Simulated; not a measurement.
**Run report: HoBr2, single-point calculation**

HoBr2 (3 atoms in the cell), set up with DFT PBE, scalar-relativistic, plane waves, PAW; 4f electrons in the core of a trivalent norm-conserving potential.

The structure was made by a generator, so it may or may not be a known phase.

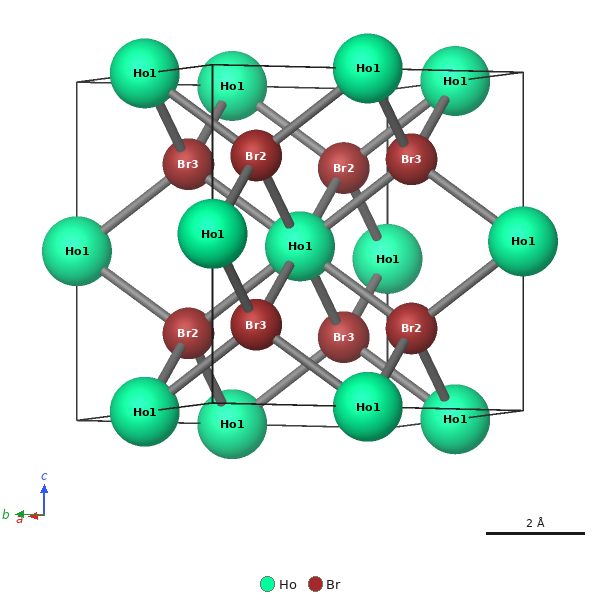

Fig. 1: The structure (ball-and-stick view of the cell 4 times as large as that of the calculation, set on its symmetry axes, seen at an oblique angle; atoms are numbered from 1 in the order of the input). Near neighbours in the crystal (not all of them lie inside the picture): Ho has 8 Br at 3.02 Å; Br has 4 Ho at 3.02 Å.

## The input
```yaml
crystal:
  lattice:
    - [0.0, 3.4869949433, 3.4869949433]
    - [3.4869949433, 0.0, 3.4869949433]
    - [3.4869949433, 3.4869949433, 0.0]
  atoms:
    - { symbol: Ho, position: [0.5, 0.5, 0.5] }
    - { symbol: Br, position: [0.25, 0.25, 0.25] }
    - { symbol: Br, position: [0.75, 0.75, 0.75] }
basis:
  ecutwfc: 690
kpoints:
  mp_grid: { grid: [12, 12, 12] }
  band_path:
    path:
      - [[0.0, 0.0, 0.0], [0.5, 0.0, 0.5], [0.625, 0.25, 0.625]]
      - [[0.375, 0.375, 0.75], [0.0, 0.0, 0.0], [0.5, 0.5, 0.5], [0.5, 0.25, 0.75], [0.5, 0.0, 0.5]]
    npoints: 14
hamiltonian:
  xc: pbe
  pseudopotentials:
    kind: paw
    paw: { Ho: "pseudopotentials/pbe/nc/lanthanide_3plus/Ho.nc.paw" }
scf:
  occupations: { method: gaussian, width: 0.1 }
  n_extra_bands: 7
output:
  forces: true
  stress: true
  eigenvalues: true
  populations: true
  dos: { projected: true, de: 0.02, nscf_kmesh: { grid: [15, 15, 15] } }
  bader: true
```

Run on 1 thread of Arm Neoverse V1, 24 GiB of memory available, shared host.

Launch command:
```bash
dft run input.yaml --threads 1 --pin off --max-ram 2560MiB --backend cpu --events-out ev --progress --plain --runs-dir out
```

## Output
```
Error: output.bader: true with hamiltonian.pseudopotentials: <unaugmented record beside PAW files> — this reads the all-electron partial waves of every species, and a norm-conserving record has none; drop the request, or put every species on PAW files
```

## What the run reported

| quantity | value |
| --- | --- |
| outcome | refused by the program |
| space group (tolerance 0.01 Å) | Fm-3m (225) |

## Diagnosis

The program refused the input: “output.bader: true with hamiltonian.pseudopotentials: <unaugmented record beside PAW files> — this reads the all-electron partial waves of every species, and a norm-conserving record has none; drop the request, or put every species on PAW files”

Timing: the PBE single point behind this (3 atoms in its input) lasted 0.05 s of wall time on one thread of Arm Neoverse V1. The machine was shared, and the program was a development build.
